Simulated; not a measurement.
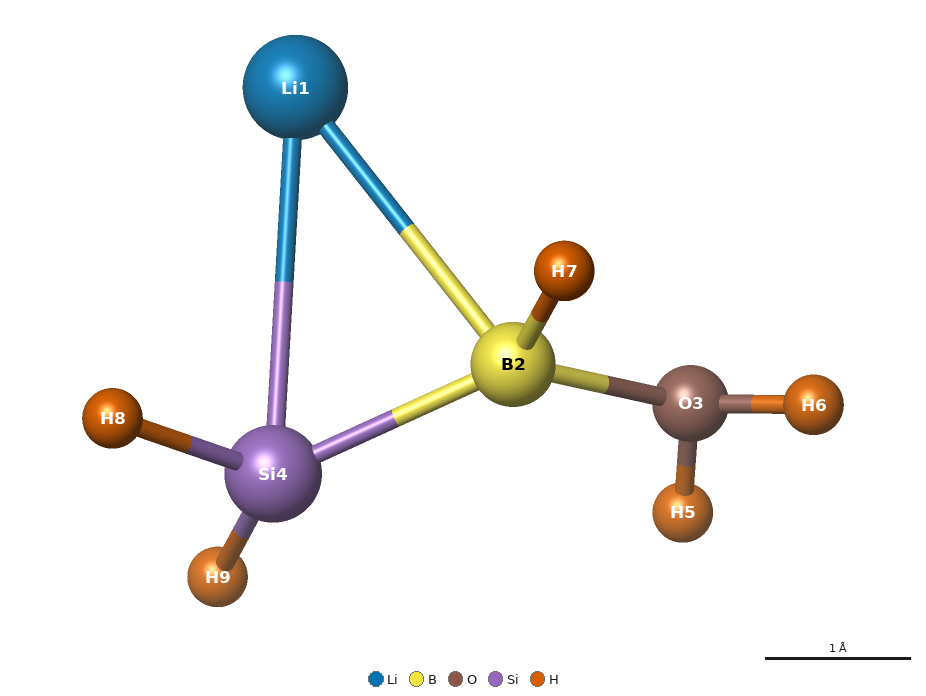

The view is orthographic, and the bar gives the scale. Charge +1, singlet. Computed geometry: PBE0-D4/def2-TZVP optimisation. No frequency run is at hand to confirm it as a minimum.

Give an XYZ file in the frame of the picture: x to the right, y up, z towards the viewer, origin at the mean of the atomic positions.

```xyz
9
BH5LiOSi
Li  -1.16   2.10  -0.21
B    0.35   0.18   0.43
O    1.58  -0.09  -0.47
Si  -1.31  -0.58   0.10
H    1.52  -0.85  -1.07
H    2.43  -0.10   0.00
H    0.70   0.83   1.37
H   -2.42  -0.19   1.00
H   -1.70  -1.29  -1.14
```

Timing: the PBE0-D4/def2-TZVP run behind this (9 atoms in its input) took 34 s of wall time on 2 threads of Arm Neoverse V1. The host was shared, so the time is rough. The program was a development build.
